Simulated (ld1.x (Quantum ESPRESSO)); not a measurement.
Run report: P, pseudopotential generation

- system: phosphorus (P, Z = 15), core [Ne], reference valence 3s1.5 3p3.5, valence charge 5.
- method: ultrasoft potential, PBE, scalar-relativistic, made with ld1.x (Quantum ESPRESSO) 7.5

Input:
```
 &input
   title='P', zed=15., rel=1, dft='PBE', iswitch=3,
   config='[Ne] 3s1.5 3p3.5',
   nld=2, rlderiv=2.45, eminld=-3.0, emaxld=5.0, deld=0.02
 /
 &inputp
   pseudotype=3, tm=.true., lloc=-2, rcloc=2.15,
   nlcc=.true., new_core_ps=.true., rcore=1.85,
   which_augfun='PSQ', rmatch_augfun_nc=.true.,
   file_pseudopw='P.UPF', file_wfcaegen='ae.wfc', file_wfcncgen='nc.wfc', file_beta='beta', file_chi='chi', file_wfcusgen='us.wfc'
 /
4
3S  1  0   1.50   0.00  1.75  1.85  0.0
3S  1  0   0.00  -0.35  1.75  1.85  0.0
3P  2  1   3.50   0.00  1.70  2.25  0.0
3P  2  1   0.00   0.70  1.70  2.25  0.0
 &test
   configts(1)='3s1.5 3p3.5'
 /
```

Input of the test run:
```
 &input
   title='P', zed=15., rel=1, dft='PBE', iswitch=2,
   config='[Ne] 3s1.5 3p3.5'
 /
 &test
   file_pseudo='P.UPF', nconf=8,
   configts(1)='3s1.5 3p3.5',
   configts(2)='3s2 3p3',
   configts(3)='3s2 3p2',
   configts(4)='3s2 3p1',
   configts(5)='3s1 3p3',
   configts(6)='3s1 3p4',
   configts(7)='3s1 3p0',
   configts(8)='3s2 3p0'
 /
```

Hardware: 1 CPU thread, shared host.

Launched with:
```bash
ld1.x < P.in > P.out
```

The program's output:
```
     Program LD1 v.7.5
     --------------------------- All-electron run ----------------------------

     P
     scalar relativistic calculation

     atomic number is 15.00
     dft =PBE   lsd =0 sic =0 latt =0  beta=0.20 tr2=1.0E-14
     Exchange-correlation= PBE
                           (   1   4   3   4   0   0   0)
     mesh =1147 r(mesh) = 101.18493 a.u. xmin = -7.00 dx = 0.01250
     1 Ry =  13.60569312 eV, c = 137.03599908

     n l     nl                  e(Ry)          e(Ha)          e(eV)
     1 0     1S 1( 2.00)      -153.2428       -76.6214     -2084.9744
     2 0     2S 1( 2.00)       -12.8455        -6.4227      -174.7714
     2 1     2P 1( 6.00)        -9.2070        -4.6035      -125.2680
     3 0     3S 1( 1.50)        -1.0533        -0.5266       -14.3304
     3 1     3P 1( 3.50)        -0.4260        -0.2130        -5.7954

     final scf error:  4.5E-15 reached in  24 iterations

     Etot =    -683.493305 Ry,    -341.746653 Ha,   -9299.400159 eV

     Ekin =     685.630788 Ry,     342.815394 Ha,    9328.482099 eV
     Encl =   -1629.575973 Ry,    -814.787986 Ha,  -22171.510605 eV
     Eh   =     306.387572 Ry,     153.193786 Ha,    4168.615282 eV
     Exc  =     -45.935693 Ry,     -22.967846 Ha,    -624.986936 eV

     normalization and overlap integrals

     s(1S/1S) =  1.000000  <r> =   0.1036  <r2> =    0.0144  r(max) =   0.0675
     s(2S/2S) =  1.000000  <r> =   0.5196  <r2> =    0.3220  r(max) =   0.4187
     s(2P/2P) =  1.000000  <r> =   0.4852  <r2> =    0.2955  r(max) =   0.3559
     s(3S/3S) =  1.000000  <r> =   1.8863  <r2> =    4.1401  r(max) =   1.5753
     s(3P/3P) =  1.000000  <r> =   2.3444  <r2> =    6.6106  r(max) =   1.8302

     ------------------------ End of All-electron run ------------------------

     --------------------- Generating US pseudopotential ---------------------

      Generating local potential from pseudized AE potential:
      Matching radius rcloc =   2.1500
      Enforcing V''(0)=0 (lloc=-2)

      Local pseudo, rcloc= 2.153 Estimated cut-off energy=     6.66 Ry

      Computing core charge for nlcc:

       r > 1.85 : true rho core
      Core charge pseudized with two Bessel functions
      Integrated core pseudo-charge :   0.24
      Wfc-us  3S rcutus= 1.853  Estimated cut-off energy=    13.62 Ry
      Wfc-us  3S rcutus= 1.853  Estimated cut-off energy=    15.19 Ry
      Wfc-us  3P rcutus= 2.264  Estimated cut-off energy=    15.09 Ry
      Wfc-us  3P rcutus= 2.264  Estimated cut-off energy=    19.66 Ry

     Q pseudized with Bessel functions
     Expected ecutrho=      89.8025 due to l1=  1   l2=  1

     ------------------- End of pseudopotential generation -------------------

     --------------------------- All-electron run ----------------------------

     P
     scalar relativistic calculation

     atomic number is 15.00
     dft =PBE   lsd =0 sic =0 latt =0  beta=0.20 tr2=1.0E-14
     Exchange-correlation= PBE
                           (   1   4   3   4   0   0   0)
     mesh =1147 r(mesh) = 101.18493 a.u. xmin = -7.00 dx = 0.01250
     1 Ry =  13.60569312 eV, c = 137.03599908

     n l     nl                  e(Ry)          e(Ha)          e(eV)
     1 0     1S 1( 2.00)      -153.2428       -76.6214     -2084.9744
     2 0     2S 1( 2.00)       -12.8455        -6.4227      -174.7714
     2 1     2P 1( 6.00)        -9.2070        -4.6035      -125.2680
     3 0     3S 1( 1.50)        -1.0533        -0.5266       -14.3304
     3 1     3P 1( 3.50)        -0.4260        -0.2130        -5.7954

     final scf error:  4.5E-15 reached in  24 iterations

     Etot =    -683.493305 Ry,    -341.746653 Ha,   -9299.400159 eV

     Ekin =     685.630788 Ry,     342.815394 Ha,    9328.482099 eV
     Encl =   -1629.575973 Ry,    -814.787986 Ha,  -22171.510605 eV
     Eh   =     306.387572 Ry,     153.193786 Ha,    4168.615282 eV
     Exc  =     -45.935693 Ry,     -22.967846 Ha,    -624.986936 eV

     normalization and overlap integrals

     s(1S/1S) =  1.000000  <r> =   0.1036  <r2> =    0.0144  r(max) =   0.0675
     s(2S/2S) =  1.000000  <r> =   0.5196  <r2> =    0.3220  r(max) =   0.4187
     s(2P/2P) =  1.000000  <r> =   0.4852  <r2> =    0.2955  r(max) =   0.3559
     s(3S/3S) =  1.000000  <r> =   1.8863  <r2> =    4.1401  r(max) =   1.5753
     s(3P/3P) =  1.000000  <r> =   2.3444  <r2> =    6.6106  r(max) =   1.8302

     ------------------------ End of All-electron run ------------------------

     Computing logarithmic derivative in   2.45523
     Computing logarithmic derivative in   2.45523
     Computing the partial wave expansion
     R is outside the sphere for l=    0 j= 0.00
     R is outside the sphere for l=    0 j= 0.00
     R is outside the sphere for l=    1 j= 0.00
     R is outside the sphere for l=    1 j= 0.00

     ---------------------- Testing the pseudopotential ----------------------

     P
     scalar relativistic calculation

     atomic number is 15.00   valence charge is  5.00
     dft =PBE   lsd =0 sic =0 latt =0  beta=0.20 tr2=1.0E-14
     mesh =1147 r(mesh) = 101.18493 xmin = -7.00 dx = 0.01250

     n l     nl             e AE (Ry)        e PS (Ry)    De AE-PS (Ry)
     1 0     3S   1( 1.50)       -1.05326       -1.05326        0.00000
     2 1     3P   1( 3.50)       -0.42595       -0.42595        0.00000

     eps = 1.7E-15  iter =  3

     Etot =    -683.493305 Ry,    -341.746653 Ha,   -9299.400159 eV
     Etotps =   -12.665520 Ry,      -6.332760 Ha,    -172.323183 eV

     Ekin =       5.378962 Ry,       2.689481 Ha,      73.184506 eV
     Encl =     -24.497921 Ry,     -12.248961 Ha,    -333.311196 eV
     Ehrt =      10.280108 Ry,       5.140054 Ha,     139.867991 eV
     Ecxc =      -3.149548 Ry,      -1.574774 Ha,     -42.851784 eV
     (Ecc =      -0.125434 Ry,      -0.062717 Ha,      -1.706613 eV)
     Epseu=      -0.677121 Ry,      -0.338561 Ha,      -9.212701 eV

     ---------------------- End of pseudopotential test ----------------------
```

Output of the test run (extracts):
```
     ---------------------- Testing the pseudopotential ----------------------

     P
     scalar relativistic calculation

     atomic number is 15.00   valence charge is  5.00
     dft =PBE   lsd =0 sic =0 latt =0  beta=0.20 tr2=1.0E-14
     mesh =1147 r(mesh) = 101.18493 xmin = -7.00 dx = 0.01250

     n l     nl             e AE (Ry)        e PS (Ry)    De AE-PS (Ry)
     1 0     3S   1( 1.50)       -1.05326       -1.05326        0.00000
     2 1     3P   1( 3.50)       -0.42595       -0.42595        0.00000

     eps = 1.7E-15  iter =  3

     Etot =    -683.493305 Ry,    -341.746653 Ha,   -9299.400162 eV
     Etotps =   -12.665520 Ry,      -6.332760 Ha,    -172.323183 eV

     Ekin =       5.378962 Ry,       2.689481 Ha,      73.184506 eV
     Encl =     -24.497921 Ry,     -12.248961 Ha,    -333.311196 eV
     Ehrt =      10.280108 Ry,       5.140054 Ha,     139.867991 eV
     Ecxc =      -3.149548 Ry,      -1.574774 Ha,     -42.851784 eV
     (Ecc =      -0.125434 Ry,      -0.062717 Ha,      -1.706613 eV)
     Epseu=      -0.677121 Ry,      -0.338561 Ha,      -9.212701 eV

     ---------------------- End of pseudopotential test ----------------------

     ---------------------- Testing the pseudopotential ----------------------

     P
     scalar relativistic calculation

     atomic number is 15.00   valence charge is  5.00
     dft =PBE   lsd =0 sic =0 latt =0  beta=0.20 tr2=1.0E-14
     mesh =1147 r(mesh) = 101.18493 xmin = -7.00 dx = 0.01250

     n l     nl             e AE (Ry)        e PS (Ry)    De AE-PS (Ry)
     1 0     3S   1( 2.00)       -1.02672       -1.02635       -0.00037
     2 1     3P   1( 3.00)       -0.40475       -0.40472       -0.00003

     eps = 8.5E-16  iter =  6

     Etot =    -683.805637 Ry,    -341.902819 Ha,   -9303.649656 eV
     Etotps =   -12.977771 Ry,      -6.488886 Ha,    -176.571575 eV
     dEtot_ae =      -0.312332 Ry
     dEtot_ps =      -0.312251 Ry,   Delta E=      -0.000081 Ry

     Ekin =       5.066440 Ry,       2.533220 Ha,      68.932427 eV
     Encl =     -24.709455 Ry,     -12.354728 Ha,    -336.189262 eV
     Ehrt =      10.403978 Ry,       5.201989 Ha,     141.553328 eV
     Ecxc =      -3.185466 Ry,      -1.592733 Ha,     -43.340471 eV
     (Ecc =      -0.125434 Ry,      -0.062717 Ha,      -1.706613 eV)
     Epseu=      -0.553268 Ry,      -0.276634 Ha,      -7.527597 eV

     ---------------------- End of pseudopotential test ----------------------

     ---------------------- Testing the pseudopotential ----------------------

     P
     scalar relativistic calculation

     atomic number is 15.00   valence charge is  5.00
     dft =PBE   lsd =0 sic =0 latt =0  beta=0.20 tr2=1.0E-14
     mesh =1147 r(mesh) = 101.18493 xmin = -7.00 dx = 0.01250

     n l     nl             e AE (Ry)        e PS (Ry)    De AE-PS (Ry)
     1 0     3S   1( 2.00)       -1.71157       -1.71130       -0.00026
     2 1     3P   1( 2.00)       -1.04479       -1.04472       -0.00008

     eps = 5.9E-16  iter =  9

     Etot =    -683.090526 Ry,    -341.545263 Ha,   -9293.920070 eV
     Etotps =   -12.262667 Ry,      -6.131333 Ha,    -166.842079 eV
     dEtot_ae =       0.402779 Ry
     dEtot_ps =       0.402854 Ry,   Delta E=      -0.000074 Ry

     Ekin =       4.494745 Ry,       2.247373 Ha,      61.154124 eV
     Encl =     -20.939408 Ry,     -10.469704 Ha,    -284.895156 eV
     Ehrt =       7.284737 Ry,       3.642369 Ha,      99.113897 eV
     Ecxc =      -2.649619 Ry,      -1.324809 Ha,     -36.049903 eV
     (Ecc =      -0.125434 Ry,      -0.062717 Ha,      -1.706613 eV)
     Epseu=      -0.453122 Ry,      -0.226561 Ha,      -6.165040 eV

     ---------------------- End of pseudopotential test ----------------------
```

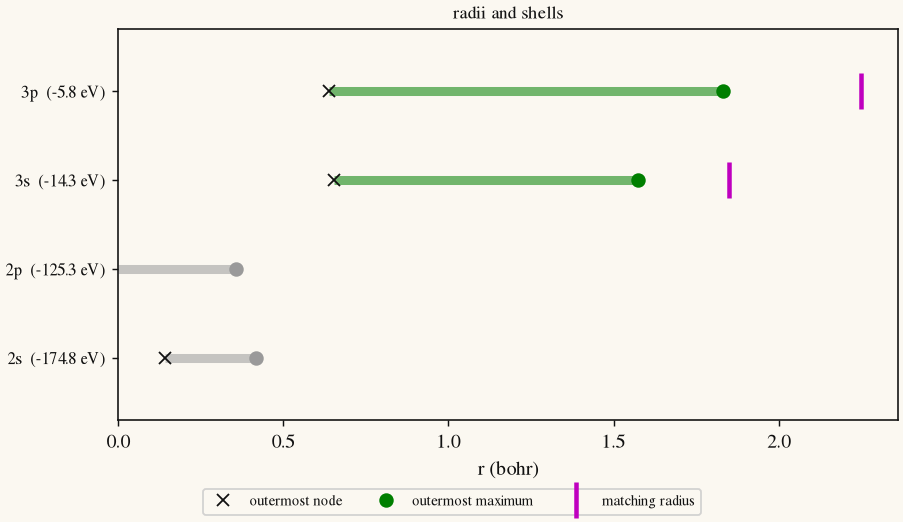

**Figure 1.** Outer shells of the all-electron reference atom: each bar runs from the outermost node (or the nucleus) to the outermost maximum of u(r); the tick is the radius chosen for the pseudo-wave. Shells without a tick have no pseudo-wave of their own. Levels, nodes and maxima are from ld1.x, scalar-relativistic.

- Radii against the shells: 3s: 1.85 bohr, outside the maximum; 3p: 2.25 bohr, outside the maximum. The p channel couldn't be tested for ghost states or cutoffs, since the overlap operator isn't positive definite there.

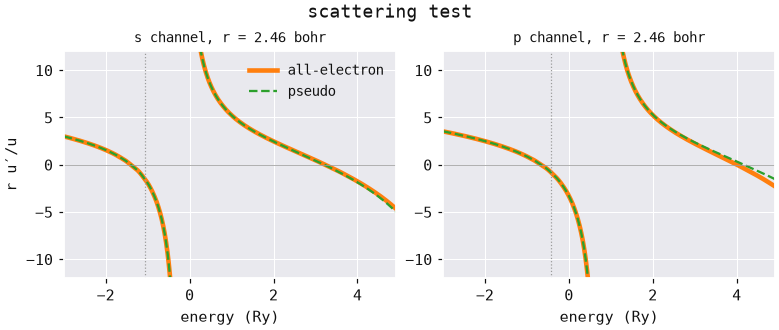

**Figure 2.** Logarithmic derivatives r u′/u at the test radius against energy, all-electron atom (solid) and pseudo-atom (dashed). Here u = r R(r). The dotted line marks the reference energy of the channel.

- Zeros of the logarithmic derivative: s: all-electron -1.4 and 3.2 Ry, pseudo -1.4 and 3.2 Ry; p: all-electron -0.7 and 4.0 Ry, pseudo -0.7 and 4.2 Ry.
- Poles, where the radial function vanishes at the test radius: s: all-electron at -0.2 Ry, pseudo at -0.2 Ry; p: all-electron at 0.8 Ry, pseudo at 0.8 Ry. The potential isn't sound: its overlap operator has a negative eigenvalue, -74.

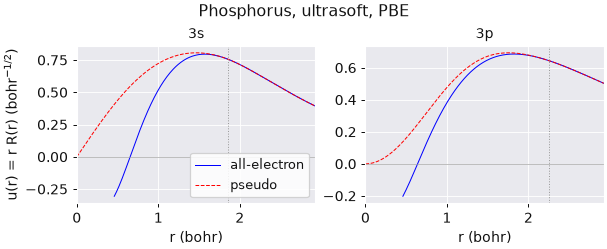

**Figure 3.** All-electron valence functions (solid) with their pseudo partners (dashed). Dotted lines mark the matching radii. The innermost oscillations of some all-electron curves aren't drawn. Pseudo-waves: 3s has no node; 3p has no node.

Summary:

- outcome: generated, but the overlap operator is not positive, so unusable
- configuration tests: test run stopped at test 3 of 7 (negative rho)
- lowest eigenvalue of the overlap operator S in a Bessel basis (separate test): -74 (p channel); it is negative, so in a basis up to 400 Ry S is not positive definite
- density cutoff estimated by the generator: 90 Ry
- largest excitation error among the tests solved: -1.1 meV (all-electron minus pseudo) for 3s2 3p3
- range over which the phases arctan(r u′/u) at the test radius agree within 0.05 rad (a looser test near the poles than one of phase shifts): s: over the whole range computed; p: up to about 3.3 Ry
- wall time: 0.82 s

Notes:

The p channel couldn't be tested for ghost states or cutoffs, since the overlap operator isn't positive definite there.
